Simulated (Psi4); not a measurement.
# A workflow on SiNH3 (SMILES [N][SiH3]), part 2 of 2

Psi4 1.11.

**4. A single-point energy at UMP2/cc-pVTZ (density fitting, density fitting for correlation) (run 3)**

h3nsi.in

```
memory 1.6 GB

molecule geom {
  0 3
  N     -3.09726490     0.67366658     0.96429701
  Si     0.11696649    -0.02553776    -0.03657565
  H      0.08678567    -0.60258453    -2.80673462
  H      1.04554011    -2.26048850     1.42984615
  H      1.73029749     2.24005111     0.48488105
  units bohr
}

set globals {
  reference uhf
  freeze_core true
}

result, w = energy('mp2/cc-pVTZ', return_wfn=True)
```

Launch:

```sh
psi4 h3nsi.in h3nsi.out -n 1
```

h3nsi.out (excerpt; [...] marks lines left out):

```text
[...]
  Running in c1 symmetry.
[...]
  Nuclear repulsion =   48.109194716260035
[...]
  Multiplicity = 3
[...]
  Nalpha       = 13
  Nbeta        = 11
[...]
    Number of basis functions: 106
[...]
   @DF-UHF iter   1:  -344.96824605368727   -1.01033e+00   2.89456e-03 ADIIS/DIIS
[...]
   @DF-UHF iter  14:  -345.09912564471728   -4.94538e-12   2.85453e-09 DIIS
[...]
   @S^2 Observed:                2.015914156E+00
[...]
    Orbital Energies [Eh]
    ---------------------
    Alpha Occupied:
       1A    -68.805149     2A    -15.620619     3A     -6.151676
       4A     -4.257960     5A     -4.257960     6A     -4.257119
       7A     -1.140657     8A     -0.713655     9A     -0.563170
      10A     -0.563169    11A     -0.498972    12A     -0.478742
      13A     -0.478739
    Alpha Virtual:
      14A      0.119035    15A      0.167769    16A      0.167775
      17A      0.178583    18A      0.293724    19A      0.293725
      20A      0.316347    21A      0.373511    22A      0.373517
      23A      0.400025    24A      0.422349    25A      0.422350
[...]
  @DF-UHF Final Energy:  -345.09912564471728
   => Energetics <=
    Nuclear Repulsion Energy =             48.1091947162600349
    One-Electron Energy =                -572.3182684529156177
    Two-Electron Energy =                 179.1099480919382927
    Total Energy =                       -345.0991256447172759
  UHF NO Occupations:
  HONO-2 :   11  A 1.9947727
  HONO-1 :   12  A 1.0000000
[...]
 Multipole Moments:
 ------------------------------------------------------------------------------------
     Multipole            Electronic (a.u.)      Nuclear  (a.u.)        Total (a.u.)
 ------------------------------------------------------------------------------------
 L = 1.  Multiply by 2.5417464519 to convert [e a0] to [Debye]
 Dipole X            :         -2.0338491            2.6651501            0.6313010
 Dipole Y            :          0.4424492           -0.5797714           -0.1373222
 Dipole Z            :          0.6334383           -0.8299695           -0.1965312
 Magnitude           :                                                    0.6752947
[...]
```

Run time: 1.9 s. Hardware: 1 thread of Intel Xeon 6975P-C (Granite Rapids), shared host; peak memory 0.32 GiB.

**5. The excited states at TD-PBE0/aug-cc-pVDZ (density fitting, save jk yes) (run 4)**

job.dat

```
memory 1.6 GB

molecule system {
  0 3
  N     -3.09726490     0.67366658     0.96429701
  Si     0.11696649    -0.02553776    -0.03657565
  H      0.08678567    -0.60258453    -2.80673462
  H      1.04554011    -2.26048850     1.42984615
  H      1.73029749     2.24005111     0.48488105
  units bohr
  symmetry c1
}

set basis aug-cc-pVDZ
set reference uks
set save_jk true

from psi4.driver.procrouting.response.scf_response import tdscf_excitations
E, wfn = energy("pbe0", return_wfn=True)
states = tdscf_excitations(wfn, states=4, tda=False)
```

Launch:

```sh
psi4 -n 1 job.dat job.out
```

job.out:

```text
Psi4 1.11 release

   => Loading Basis Set <=

    Name: AUG-CC-PVDZ
    Role: ORBITAL
    Keyword: BASIS

         ---------------------------------------------------------
                                   SCF
                              UKS Reference
                        1 Threads,   1525 MiB Core
         ---------------------------------------------------------

  ==> Geometry <==

    Molecular point group: c1
    Full point group: C1

    Geometry (in Bohr), charge = 0, multiplicity = 3:

       Center              X                  Y                   Z               Mass
    ------------   -----------------  -----------------  -----------------  -----------------
         N           -2.270354471567     0.493879624931     0.706964425131    14.003074004430
         SI           0.943876918433    -0.205324715069    -0.293908234869    27.976926534650
         H            0.913696098433    -0.782371485069    -3.064067204869     1.007825032230
         H            1.872450538433    -2.440275455069     1.172513565131     1.007825032230
         H            2.557207918433     2.060264154931     0.227548465131     1.007825032230

  Running in c1 symmetry.

  Rotational constants: A =      2.76327  B =      0.45269  C =      0.45269 [cm^-1]
  Rotational constants: A =  82840.66799  B =  13571.25148  C =  13571.23416 [MHz]
  Nuclear repulsion =   48.109194716260035

  Charge       = 0
  Multiplicity = 3
  Electrons    = 24
  Nalpha       = 13
  Nbeta        = 11

  ==> Algorithm <==

  SCF Algorithm Type is DF.
  DIIS enabled.
  MOM disabled.
  Fractional occupation disabled.
  Guess Type is SAD.
  Energy threshold   = 1.00e-06
  Density threshold  = 1.00e-06
  Integral threshold = 1.00e-12

  ==> Primary Basis <==

  Basis Set: AUG-CC-PVDZ
    Blend: AUG-CC-PVDZ
    Number of shells: 35
    Number of basis functions: 77
    Number of Cartesian functions: 81
    Spherical Harmonics?: true
    Max angular momentum: 2

  ==> DFT Potential <==

   => LibXC <=

    Version 7.1.2

   => Composite Functional: PBE0 <=

    PBE0 Hyb-GGA Exchange-Correlation Functional

    Deriv               =              1
    GGA                 =           TRUE
    Meta                =          FALSE

    Exchange Hybrid     =           TRUE
    MP2 Hybrid          =          FALSE

   => Exchange Functionals <=

    0.7500   Perdew, Burke & Ernzerhof

   => Exact (HF) Exchange <=

    0.2500               HF

   => Correlation Functionals <=

    1.0000   Perdew, Burke & Ernzerhof

   => LibXC Density Thresholds  <==

    XC_HYB_GGA_XC_PBEH:  1.00E-15

   => Molecular Quadrature <=

    Radial Scheme          =       TREUTLER
    Pruning Scheme         =           NONE
    Nuclear Scheme         =       TREUTLER

    Blocking Scheme        =         OCTREE
    BS radius alpha        =              1
    Pruning alpha          =              1
    Radial Points          =             75
    Spherical Points       =            302
    Total Points           =         110313
    Total Blocks           =            887
    Max Points             =            256
    Max Functions          =             77
    Weights Tolerance      =       1.00E-15

   => Loading Basis Set <=

    Name: (AUG-CC-PVDZ AUX)
    Role: JKFIT
    Keyword: DF_BASIS_SCF

  ==> Integral Setup <==

  DFHelper Memory: AOs need 0.015 GiB; user supplied 0.875 GiB.
  SCF_SUBTYPE=INCORE selected. In-core MEM_DF algorithm will be used.
  Using in-core AOs.

  ==> MemDFJK: Density-Fitted J/K Matrices <==

    J tasked:                   Yes
    K tasked:                   Yes
    wK tasked:                   No
    Memory [MiB]:               895
    Algorithm:                 Core
    Schwarz Cutoff:           1E-12
    Mask sparsity (%):       0.0000
    Fitting Condition:        1E-10

   => Auxiliary Basis Set <=

  Basis Set: (AUG-CC-PVDZ AUX)
    Blend: AUG-CC-PVDZ-JKFIT
    Number of shells: 104
    Number of basis functions: 310
    Number of Cartesian functions: 356
    Spherical Harmonics?: true
    Max angular momentum: 3

  Cached 100.0% of DFT collocation blocks in 0.243 [GiB].

  Minimum eigenvalue in the overlap matrix is 4.4789254714E-04.
  Reciprocal condition number of the overlap matrix is 5.9466431522E-05.
    Using symmetric orthogonalization.

  ==> Pre-Iterations <==

  SCF Guess: Superposition of Atomic Densities via on-the-fly atomic UHF (no occupation information).

   -------------------------
    Irrep   Nso     Nmo
   -------------------------
     A         77      77
   -------------------------
    Total      77      77
   -------------------------

  ==> Iterations <==

                           Total Energy        Delta E     RMS |[F,P]|

   @DF-UKS iter SAD:  -345.03219561232009   -3.45032e+02   0.00000e+00
   @DF-UKS iter   1:  -345.66101910890723   -6.28823e-01   4.31601e-03 DIIS/ADIIS
   @DF-UKS iter   2:  -345.63364481246941    2.73743e-02   5.34914e-03 DIIS/ADIIS
   @DF-UKS iter   3:  -345.73888096706014   -1.05236e-01   6.23501e-04 DIIS/ADIIS
   @DF-UKS iter   4:  -345.74060454828282   -1.72358e-03   2.49564e-04 DIIS/ADIIS
   @DF-UKS iter   5:  -345.74092640709841   -3.21859e-04   3.49815e-05 DIIS
   @DF-UKS iter   6:  -345.74093696513359   -1.05580e-05   1.04151e-05 DIIS
   @DF-UKS iter   7:  -345.74093784257036   -8.77437e-07   3.08119e-06 DIIS
   @DF-UKS iter   8:  -345.74093794033996   -9.77696e-08   4.94770e-07 DIIS
  Energy and wave function converged.

  ==> Post-Iterations <==

   Electrons on quadrature grid:
      Nalpha   =   13.0000039404 ; deviation = 3.940e-06
      Nbeta    =   11.0000000626 ; deviation = 6.257e-08
      Ntotal   =   24.0000040030 ; deviation = 4.003e-06

   @Spin Contamination Metric:   7.855065518E-03
   @S^2 Expected:                2.000000000E+00
   @S^2 Observed:                2.007855066E+00
   @S   Expected:                1.000000000E+00
   @S   Observed:                1.000000000E+00

    Orbital Energies [Eh]
    ---------------------

    Alpha Occupied:

       1A    -66.294355     2A    -14.465293     3A     -5.362987
       4A     -3.697331     5A     -3.696248     6A     -3.696248
       7A     -0.846158     8A     -0.550304     9A     -0.403905
      10A     -0.403904    11A     -0.353024    12A     -0.332745
      13A     -0.332743

    Alpha Virtual:

      14A     -0.010087    15A      0.001626    16A      0.026043
      17A      0.026045    18A      0.040968    19A      0.040969
      20A      0.066542    21A      0.095101    22A      0.095101
      23A      0.099713    24A      0.106246    25A      0.132202
      26A      0.132203    27A      0.155875    28A      0.170044
      29A      0.170048    30A      0.244161    31A      0.267148
      32A      0.267149    33A      0.275944    34A      0.275947
      35A      0.282874    36A      0.317927    37A      0.395434
      38A      0.395440    39A      0.404113    40A      0.431290
      41A      0.431292    42A      0.462680    43A      0.494485
      44A      0.494489    45A      0.523047    46A      0.551599
      47A      0.581485    48A      0.581489    49A      0.676330
      50A      0.676333    51A      0.754475    52A      0.754478
      53A      0.779117    54A      0.801741    55A      0.801742
      56A      0.918549    57A      0.990039    58A      1.043261
      59A      1.043276    60A      1.117030    61A      1.117036
      62A      1.153161    63A      1.534284    64A      1.646208
      65A      1.646216    66A      1.680206    67A      1.832929
      68A      1.832931    69A      1.852845    70A      1.866333
      71A      2.034419    72A      2.034427    73A      2.191437
      74A      2.191452    75A      2.274006    76A      2.274012
      77A      2.338389

    Beta Occupied:

       1A    -66.294918     2A    -14.426632     3A     -5.363753
       4A     -3.698530     5A     -3.696991     6A     -3.696991
       7A     -0.725890     8A     -0.531867     9A     -0.378669
      10A     -0.378666    11A     -0.314893

    Beta Virtual:

      12A     -0.109923    13A     -0.109922    14A     -0.003756
      15A      0.004404    16A      0.031083    17A      0.031084
      18A      0.044923    19A      0.044925    20A      0.070771
      21A      0.097825    22A      0.097826    23A      0.101839
      24A      0.115531    25A      0.162625    26A      0.165082
      27A      0.165084    28A      0.176000    29A      0.176004
      30A      0.258542    31A      0.272261    32A      0.272262
      33A      0.283146    34A      0.283152    35A      0.286347
      36A      0.319861    37A      0.406978    38A      0.406984
      39A      0.412498    40A      0.433537    41A      0.433540
      42A      0.466471    43A      0.504200    44A      0.504205
      45A      0.535109    46A      0.558446    47A      0.598344
      48A      0.598349    49A      0.714211    50A      0.714212
      51A      0.789871    52A      0.790557    53A      0.790558
      54A      0.810627    55A      0.810631    56A      0.929380
      57A      0.997147    58A      1.099294    59A      1.099309
      60A      1.146525    61A      1.146536    62A      1.193969
      63A      1.540174    64A      1.652808    65A      1.652816
      66A      1.693990    67A      1.839049    68A      1.839052
      69A      1.865023    70A      1.909656    71A      2.042204
      72A      2.042212    73A      2.314965    74A      2.314974
      75A      2.352478    76A      2.352484    77A      2.399134

    Final Occupation by Irrep:
              A
    DOCC [    11 ]
    SOCC [     2 ]
    NA   [    13 ]
    NB   [    11 ]

  @DF-UKS Final Energy:  -345.74093794033996

   => Energetics <=

    Nuclear Repulsion Energy =             48.1091947162600349
    One-Electron Energy =                -572.3864497253598529
    Two-Electron Energy =                 200.1843914904978590
    DFT Exchange-Correlation Energy =     -21.6480744217380057
    Empirical Dispersion Energy =           0.0000000000000000
    VV10 Nonlocal Energy =                  0.0000000000000000
    Total Energy =                       -345.7409379403399043

  UHF NO Occupations:
  HONO-2 :   11  A 1.9979313
  HONO-1 :   12  A 1.0000000
  HONO-0 :   13  A 1.0000000
  LUNO+0 :   14  A 0.0020687
  LUNO+1 :   15  A 0.0009678
  LUNO+2 :   16  A 0.0004269
  LUNO+3 :   17  A 0.0004268

Computation Completed

Properties will be evaluated at   0.000000,   0.000000,   0.000000 [a0]

Properties computed using the SCF density matrix

 Multipole Moments:

 ------------------------------------------------------------------------------------
     Multipole            Electronic (a.u.)      Nuclear  (a.u.)        Total (a.u.)
 ------------------------------------------------------------------------------------

 L = 1.  Multiply by 2.5417464519 to convert [e a0] to [Debye]
 Dipole X            :         -2.0281106            2.6651501            0.6370395
 Dipole Y            :          0.4411998           -0.5797714           -0.1385717
 Dipole Z            :          0.6316401           -0.8299695           -0.1983294
 Magnitude           :                                                    0.6814367

 ------------------------------------------------------------------------------------

	total time  =          3 seconds =       0.05 minutes

******************************************************************************************
**********                               WARNING                                **********
**********       The names of excited state variables changed between 1.5       **********
**********     and 1.6. For a quick solution, remove the symmetry specifier     **********
**********   from the variable name. For full details, see 'Notes on Psivars'   **********
**********                        in the documentation.                         **********
******************************************************************************************

         ---------------------------------------------------------
                         TDSCF excitation energies
         ---------------------------------------------------------

  ==> Options <==

     Residual threshold  : 1.0000e-04
     Initial guess       : denominators
     Reference           : UHF
     Solver type         : RPA (Hamiltonian)

  ==> Requested Excitations <==

      4 singlet states with A symmetry

  ==> Seeking the lowest 4 singlet states with A symmetry

                        Generalized Hamiltonian Solver

  ==> Options <==

    Max number of iterations        = 60
    Eigenvector tolerance           = 1.0000e-04
    Max number of expansion vectors = 800

  => Iterations <=
                              Max[D[value]]     Max[|R|]   # vectors
  HamiltonianSolver iter   1:   2.15107e-01  1.65270e-01     16
  HamiltonianSolver iter   2:   1.00264e-02  4.29408e-02     24
  HamiltonianSolver iter   3:   6.49294e-04  1.64587e-02     32
  HamiltonianSolver iter   4:   6.96421e-05  4.76052e-03     40
  HamiltonianSolver iter   5:   2.01008e-03  2.83818e-02     48
  HamiltonianSolver iter   6:   2.29068e-04  8.66053e-03     56
  HamiltonianSolver iter   7:   1.79475e-05  2.34727e-03     60
  HamiltonianSolver iter   8:   1.36986e-06  6.87553e-04     64
  HamiltonianSolver iter   9:   6.99848e-08  1.86455e-04     68
  HamiltonianSolver iter  10:   6.03285e-09  7.65826e-05     70      Converged

******************************************************************************************
**********                               WARNING                                **********
**********  Length-gauge rotatory strengths are **NOT** gauge-origin invariant  **********
******************************************************************************************

                                    Excitation Energy         Total Energy        Oscillator Strength             Rotatory Strength
     #   Sym: GS->ES (Trans)        au              eV              au          au (length)    au (velocity)    au (length)    au (velocity)
    ---- -------------------- --------------- --------------- --------------- --------------- --------------- --------------- ---------------
     1        A->A (1 A)       0.08638         2.35041        -345.65456       0.0002          0.0007         -0.0000          0.0000
     2        A->A (1 A)       0.08638         2.35044        -345.65456       0.0002          0.0007          0.0000         -0.0000
     3        A->A (1 A)       0.21002         5.71494        -345.53092       0.0065          0.0070         -0.0000         -0.0000
     4        A->A (1 A)       0.21002         5.71494        -345.53092       0.0065          0.0070          0.0000          0.0000

Contributing excitations and de-excitations
Only contributions with abs(coeff) > 1.00e-01 will be printed:

Excited State    1 (1 A):   0.08638 au   527.50 nm f = 0.0002
Alpha orbitals:
  Sums of squares: Xssq =  3.656778e-03; Yssq =  1.952983e-03; Xssq - Yssq =  1.703795e-03
Beta orbitals:
  Sums of squares: Xssq =  1.001509e+00; Yssq =  3.212735e-03; Xssq - Yssq =  9.982962e-01
     11a (b) ->  12a (b)    0.989780 (97.966%)

Excited State    2 (1 A):   0.08638 au   527.49 nm f = 0.0002
Alpha orbitals:
  Sums of squares: Xssq =  3.657648e-03; Yssq =  1.952912e-03; Xssq - Yssq =  1.704736e-03
Beta orbitals:
  Sums of squares: Xssq =  1.001508e+00; Yssq =  3.212804e-03; Xssq - Yssq =  9.982953e-01
     11a (b) ->  13a (b)   -0.989780 (97.966%)

Excited State    3 (1 A):   0.21002 au   216.95 nm f = 0.0065
Alpha orbitals:
  Sums of squares: Xssq =  1.478348e-02; Yssq =  1.289200e-03; Xssq - Yssq =  1.349428e-02
Beta orbitals:
  Sums of squares: Xssq =  9.868215e-01; Yssq =  3.157531e-04; Xssq - Yssq =  9.865057e-01
      9a (b) ->  12a (b)   -0.694561 (48.241%)
     10a (b) ->  13a (b)    0.694809 (48.276%)

Excited State    4 (1 A):   0.21002 au   216.95 nm f = 0.0065
Alpha orbitals:
  Sums of squares: Xssq =  1.478399e-02; Yssq =  1.289234e-03; Xssq - Yssq =  1.349476e-02
Beta orbitals:
  Sums of squares: Xssq =  9.868209e-01; Yssq =  3.156594e-04; Xssq - Yssq =  9.865052e-01
      9a (b) ->  13a (b)   -0.693974 (48.160%)
     10a (b) ->  12a (b)   -0.695395 (48.357%)

******************************************************************************************
**********                               WARNING                                **********
**********       The names of excited state variables changed between 1.5       **********
**********     and 1.6. For a quick solution, remove the symmetry specifier     **********
**********   from the variable name. For full details, see 'Notes on Psivars'   **********
**********                        in the documentation.                         **********
******************************************************************************************

    Psi4 run time: 0:00:21.95
```

Run time: 23 s. Hardware: 1 thread of Intel Xeon 6975P-C (Granite Rapids), shared host; peak memory 0.5 GiB.

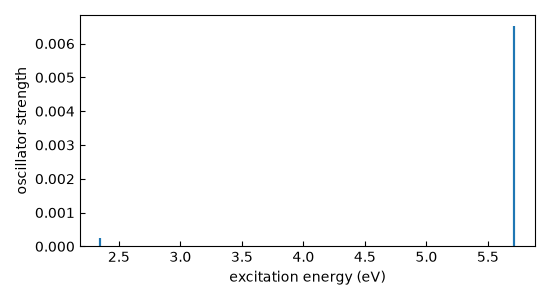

Vertical excitations as sticks.

The roots found:

```
excited state  energy (eV)  strength  label
            1        2.350    0.0002    A 1
            2        2.350    0.0002    A 1
            3        5.715    0.0065    A 1
            4        5.715    0.0065    A 1
```

**6. Results**

The summary covers parts 1 to 2.

| quantity | value |
| --- | --- |
| run 1, UPBE0/aug-cc-pVDZ: total energy at the end | -345.74094 Eh |
| run 1, UPBE0/aug-cc-pVDZ: dipole moment | 1.73 D |
| run 1, UPBE0/aug-cc-pVDZ: HOMO energy (highest over α and β) | -8.57 eV |
| run 1, UPBE0/aug-cc-pVDZ: LUMO energy (lowest over α and β) | -2.99 eV |
| run 1, UPBE0/aug-cc-pVDZ: ⟨S²⟩ | 2.008 |
| run 2, UPBE0/aug-cc-pVDZ: lowest harmonic wavenumber | 551 cm⁻¹ |
| run 2, UPBE0/aug-cc-pVDZ: highest harmonic wavenumber | 2218 cm⁻¹ |
| run 2, UPBE0/aug-cc-pVDZ: zero-point energy | 66.8 kJ/mol |
| run 2, UPBE0/aug-cc-pVDZ: ideal-gas entropy at 298.15 K (symmetry number 3 as used) | 59.7 cal/(mol K) |
| run 3, UMP2/cc-pVTZ: total energy | -345.35286 Eh |
| run 3, UMP2/cc-pVTZ: HOMO energy (Hartree–Fock orbitals) (highest over α and β) | -11.82 eV |
| run 3, UMP2/cc-pVTZ: LUMO energy (Hartree–Fock orbitals) (lowest over α and β) | 2.27 eV |
| run 3, UMP2/cc-pVTZ: correlation energy (6 core orbitals frozen) | -253.7 mEh |
| run 3, UMP2/cc-pVTZ: ⟨S²⟩ of the reference determinant | 2.016 |
| run 4, TD-PBE0/aug-cc-pVDZ: ground-state or mean-field energy | -345.74094 Eh |
| run 4, TD-PBE0/aug-cc-pVDZ: dipole moment (PBE0 Kohn–Sham density) | 1.73 D |
| run 4, TD-PBE0/aug-cc-pVDZ: HOMO energy (PBE0 Kohn–Sham orbitals) (highest over α and β) | -8.57 eV |
| run 4, TD-PBE0/aug-cc-pVDZ: LUMO energy (PBE0 Kohn–Sham orbitals) (lowest over α and β) | -2.99 eV |
| run 4, TD-PBE0/aug-cc-pVDZ: ⟨S²⟩ of the reference determinant | 2.008 |
| run 4, TD-PBE0/aug-cc-pVDZ: lowest excitation energy | 2.35 eV |

The optimisation (run 1, UPBE0/aug-cc-pVDZ) took 7 steps and changed the energy by -0.343 eV. All 9 modes (run 2, UPBE0/aug-cc-pVDZ) are real, so the shape is a minimum at this level.
